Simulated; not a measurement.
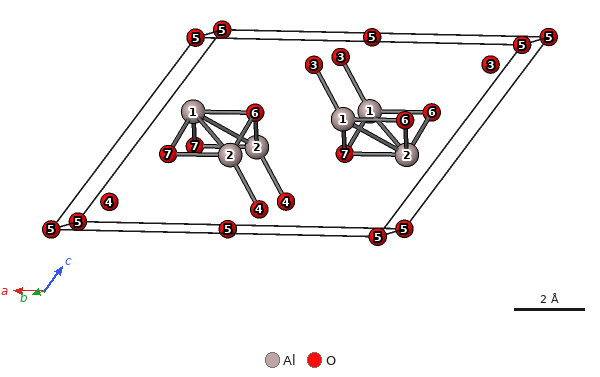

Fig. 1: The structure (ball-and-stick view of the cell 2 times as large as that of the calculation, set on its symmetry axes, seen at an oblique angle; atoms are numbered from 1 in the order of the input). An atom can appear more than once, as a periodic image.

Single-point calculation of Al₂O₅

System: Al₂O₅ (C2/m, 7 atoms in the cell).
Method: DFT PBE, scalar-relativistic, plane waves, PAW, no spin polarisation.

Figures and captions count atoms from 1; the log counts them from 0 in places.

Input
```yaml
crystal:
  lattice:
    - [4.8674203339, -1.4473032671, 0.0]
    - [4.8674203339, 1.4473032671, 0.0]
    - [-4.3034049624, 0.0, 5.6264240495]
  atoms:
    - { symbol: Al, position: [0.37049554, 0.37049554, 0.59810599] }
    - { symbol: Al, position: [0.62950446, 0.62950446, 0.40189401] }
    - { symbol: O, position: [0.58145532, 0.58145532, 0.87374735] }
    - { symbol: O, position: [0.41854468, 0.41854468, 0.12625265] }
    - { symbol: O, position: [0.0, 0.0, 0.0] }
    - { symbol: O, position: [0.18147808, 0.18147808, 0.59993166] }
    - { symbol: O, position: [0.81852192, 0.81852192, 0.40006834] }
basis:
  ecutwfc: 420
kpoints:
  mp_grid: { grid: [6, 6, 4] }
hamiltonian:
  xc: pbe
scf:
  occupations: { method: gaussian, width: 0.1 }
output:
  forces: true
  stress: true
  eigenvalues: true
```

Command:
```bash
dft run input.yaml --threads 4 --pin off --max-ram 12288MiB --backend cpu --events-out ev --progress --plain --runs-dir out
```

What the program printed
```
basis.fft_grid_basis auto: the FFT boxes are laid along the combinations [[1, -1, 0], [0, 1, 0], [1, 0, 1]] of the cell's own vectors, 2.895, 5.078 and 5.837 Å long. The dense box has 20×36×40 points. Along the cell's own vectors, as sized, it would have 36×36×48, 2.16 times as many. Of the 4 symmetry operations that the crystal satisfies within crystal.symmetry.tolerance (time reversal apart; of a slab, those that keep its plane) the dense box along the cell's own vectors carries 4, and the one as laid loses 2 of those. basis.fft_grid_basis: typed keeps the cell's own vectors: state it where this run's energies or levels are differenced outside the engine with another run's, or held beside a run that keeps those vectors.
Engine: dft, x86_64-unknown-linux-gnu
Pseudopotentials: kind: paw
Pseudopotential: Al, paw, valence charge 3, recommended cutoff 420 eV (normal), Al.paw
Pseudopotential: O, paw, valence charge 6, recommended cutoff 420 eV (normal), O.paw
Functional definition: PBE
  parameter kappa = 0.804
  parameter beta = 0.06672455060314922
  exchange = pbe_x(kappa = kappa, mu = beta*pi^2/3)
  correlation = pbe_c(beta = beta)
Crystal: 7 atoms, lattice volume = 79.272 Å³
Basis set: ecut = 420 eV, 1543 PW (Γ), FFT grids on a1−a2, a2, a1+a3, exchange–correlation on 40×72×80 points (8 copies of the dense FFT grid, shifted against one another)
Bands: 25, of which v1, the nominal top of the filled ones, is band 18 counted from 1 (17 counted from 0)
Symmetry: 4 space group operations
Space group: C2/m (ITA 12), of the structure as read, at distance tolerance 4.3e-5 Å
k-points: 47 of 144
Non-local potential: Al, projectors of the file, l = 0: 2, l = 1: 2, l = 2: 1
Non-local potential: O, projectors of the file, l = 0: 2, l = 1: 2, l = 2: 1
PAW form: soft (Blöchl's): semilocal exchange-correlation on the pseudo side does not see the compensation charge
PAW one-centre angular grid: Al, 110 points (default); XC on 64 Gauss nodes
PAW one-centre angular grid: O, 110 points (default); XC on 64 Gauss nodes
Initial density: superposition of atomic densities (neutral atoms: chi_scale 0, normalization atom), corrected by the library's trained network
Initial wavefunctions: pseudopotential atomic-orbital guess
Functional: x = pbe(κ = 0.804, μ = 0.2195149727645171), c = pbe(β = 0.06672455060314922)
SCF iter   1: F=—  HF=-3907.079174 eV  |F-HF|=—  |Δ(HF+E_count)|=         —  Δρ=1.25e-2  dr2=1.60e-1  ethr=1.77e-3  ⟨swp⟩=6.3  Hψ=6032  notcnv=0  defer=42
preconditioner: auto → Resta (q_TF=auto, 2.392 Å⁻¹)  ε∞=4.7  [insulator: Δε(μ)=0.968 eV  Ē_g=13.027 eV  σ=0.100 eV  W_gap=1.00  n_scr=18 (ndim 8)  ℏωp=25.0 eV  f_vac=0.019  D(μ)=0.00/eV (n_scr^D=0)  ε∞_Penn≈4.7]
SCF iter   2: F=—  HF=-3907.059863 eV  |F-HF|=—  |Δ(HF+E_count)|=   1.93e-2  Δρ=1.33e-2  dr2=1.53e-1  ethr=4.46e-4  ⟨swp⟩=2.9  Hψ=2426  notcnv=0  defer=109
SCF iter   3: F=—  HF=-3907.046671 eV  |F-HF|=—  |Δ(HF+E_count)|=   1.32e-2  Δρ=6.55e-3  dr2=4.16e-2  ethr=4.26e-4  ⟨swp⟩=2.0  Hψ=1201  notcnv=0  defer=109
SCF iter   4: F=—  HF=-3907.040667 eV  |F-HF|=—  |Δ(HF+E_count)|=   6.00e-3  Δρ=2.19e-3  dr2=7.96e-3  ethr=1.16e-4  ⟨swp⟩=1.0  Hψ=1136  notcnv=0  defer=62
automatic band count: iteration 4 solves 24 bands in place of 25: the levels show a gap, and the empty bands left out lie too high to hold charge; the band table lists the bands solved (type scf.n_extra_bands for more)
SCF iter   5: F=—  HF=-3907.037982 eV  |F-HF|=—  |Δ(HF+E_count)|=   2.68e-3  Δρ=5.59e-4  dr2=5.33e-4  ethr=2.21e-5  ⟨swp⟩=2.2  Hψ=1666  notcnv=0  defer=62
SCF iter   6: F=—  HF=-3907.037864 eV  |F-HF|=—  |Δ(HF+E_count)|=   1.18e-4  Δρ=1.90e-4  dr2=3.12e-5  ethr=1.48e-6  ⟨swp⟩=2.1  Hψ=1974  notcnv=0  defer=17
automatic band count: iteration 6 solves 23 bands in place of 24: the levels show a gap, and the empty bands left out lie too high to hold charge; the band table lists the bands solved (type scf.n_extra_bands for more)
SCF iter   7: F=—  HF=-3907.037641 eV  |F-HF|=—  |Δ(HF+E_count)|=   2.23e-4  Δρ=4.98e-5  dr2=1.87e-6  ethr=8.66e-8  ⟨swp⟩=2.3  Hψ=1817  notcnv=0  defer=17
SCF iter   8: F=—  HF=-3907.037642 eV  |F-HF|=—  |Δ(HF+E_count)|=   1.53e-6  Δρ=1.46e-5  dr2=1.73e-7  ethr=5.20e-9  ⟨swp⟩=2.1  Hψ=1700  notcnv=0  defer=17
SCF iter   9: F=-3907.037643 eV  HF=-3907.037643 eV  |F-HF|=1.94e-9  |Δ(HF+E_count)|=   1.52e-7  Δρ=3.20e-6  dr2=1.07e-8  ethr=2.78e-10  ⟨swp⟩=7.2  Hψ=4400  notcnv=0
SCF 1 converged in 9 iterations: F = -3907.037643 eV  dr2 = 1.07e-8
  greatest PAW one-centre occupation: 0.901 electrons in one spin orbital (limit 2), on the O atom at site 4 (counted from 0), in its partial waves of l = 0
SCF converged after 9 iterations
Free energy (F): -3907.037643 eV
Harris-Foulkes:  -3907.037643 eV  (|F-HF|=1.94e-9)
Internal energy: -3907.037643 eV  (E = F + TS)
E sigma→0 (E₀):  -3907.037643 eV
Fermi energy:    3.837406 eV
--- Per-component energies (eV) ---
  E_band       = -120.520797
  E_kinetic    = 910.244082
  E_local      = -1902.990962  (includes V_loc(G=0)·N_el)
  E_nonlocal   = 260.203506
  E_hartree    = 658.172825
  E_xc         = -445.635931
  E_vxc        = -524.584141  (∫ρ·V_xc dr)
  E_paw        = -1720.049702  (= ΣΔE_a)
  E_vpaw       = -179.750231  (= ΣTr[D̂ρ^β])
  E_aug_tail   = 0.011549  (compensation charges beyond the density's cutoff)
  E_ewald      = -1666.993009
  E_smearing   = -0.000000  (= −TS)
  E_closure    = -0.000000  (closes the sum)
  Σ components = -3907.037643   (vs F -3907.037643, Δ=0.00e0)
--- Forces (eV/Å), atoms counted from 1 ---
  atom   1  Al     3.26215628     0.00000000     2.10860287
  atom   2  Al    -3.26215628    -0.00000000    -2.10860287
  atom   3  O     -1.59255317     0.00000000     0.60613227
  atom   4  O      1.59255317    -0.00000000    -0.60613227
  atom   5  O      0.00000000     0.00000000    -0.00000000
  atom   6  O      2.20628366    -0.00000000    -2.49772937
  atom   7  O     -2.20628366     0.00000000     2.49772937
  max |Σ_I F_I| component: 8.88e-16 eV/Å
--- Stress (GPa, compression-positive) ---
       -2.184533       0.000000      18.747594
        0.000000       2.411476      -0.000000
       18.747635      -0.000000      -6.764071
  P = ⅓ Tr σ = -2.1790 GPa (-21.790 kbar)
--- Band table (eV; the first three rows and the last of 47) ---
  k-point 0: bands = ["-15.8089", "-14.6795", "-14.4150", "-13.0545", "-11.3802", "-2.2961", "-1.7045", "-0.3394", "0.3165", "0.3339", "1.0332", "1.1051", "1.3210", "1.5193", "1.7982", "2.6337", "3.1495", "3.1496", "4.5307", "4.8053", "7.4553", "10.4770", "12.1885"]
  k-point 1: bands = ["-15.7468", "-14.7941", "-14.4032", "-13.0217", "-11.3818", "-2.3451", "-1.3951", "-0.1484", "0.2980", "0.4742", "0.8976", "1.0338", "1.1270", "1.1984", "1.6550", "2.6267", "3.1553", "3.2660", "4.4666", "4.7988", "7.8722", "10.1481", "12.2432"]
  k-point 2: bands = ["-15.6699", "-14.9173", "-14.3947", "-12.9920", "-11.3832", "-2.3876", "-0.8941", "0.1255", "0.1884", "0.2804", "0.7045", "0.9045", "1.0328", "1.1498", "1.4392", "2.6109", "3.1609", "3.3512", "4.4347", "4.7923", "8.3211", "9.8014", "12.3531"]
  k-point 46: bands = ["-15.6215", "-14.6699", "-14.6247", "-13.1560", "-11.3148", "-2.1563", "-1.8303", "0.0220", "0.2121", "0.2819", "0.9382", "1.0004", "1.2190", "1.6363", "1.9607", "2.7965", "2.8763", "3.2968", "4.3397", "4.7086", "8.6374", "9.7626", "10.7262"]
```

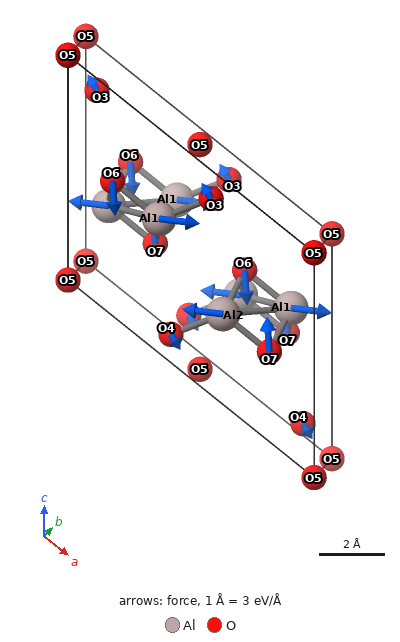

Fig. 2: Forces on the atoms as blue arrows (ball-and-stick view of the cell 2 times as large as that of the calculation, set on its symmetry axes, seen slightly off an axis; atoms are numbered from 1 in the order of the input). The largest act on Al1, Al2 (3.88 eV/Å); O6, O7 (3.33 eV/Å); O3, O4 (1.70 eV/Å). The geometry is not a stationary point of this energy.

Results in brief

```csv
quantity,value
outcome,converged
space group (tolerance 0.01 Å),C2/m (12)
electrons treated,36
free energy,−3907.0376 eV
Fermi energy,3.837 eV
gap on the k-point mesh,0.98 eV
pressure,−2.18 GPa
largest force (length of the vector),3.884 eV/Å
hardware,"4 threads of Intel Xeon @ 2.50GHz (Skylake/Cascade Lake), 189 GiB of memory available, shared host"
wall time,3.4 s (CPU time 11 s)
peak memory,0.41 GiB
```
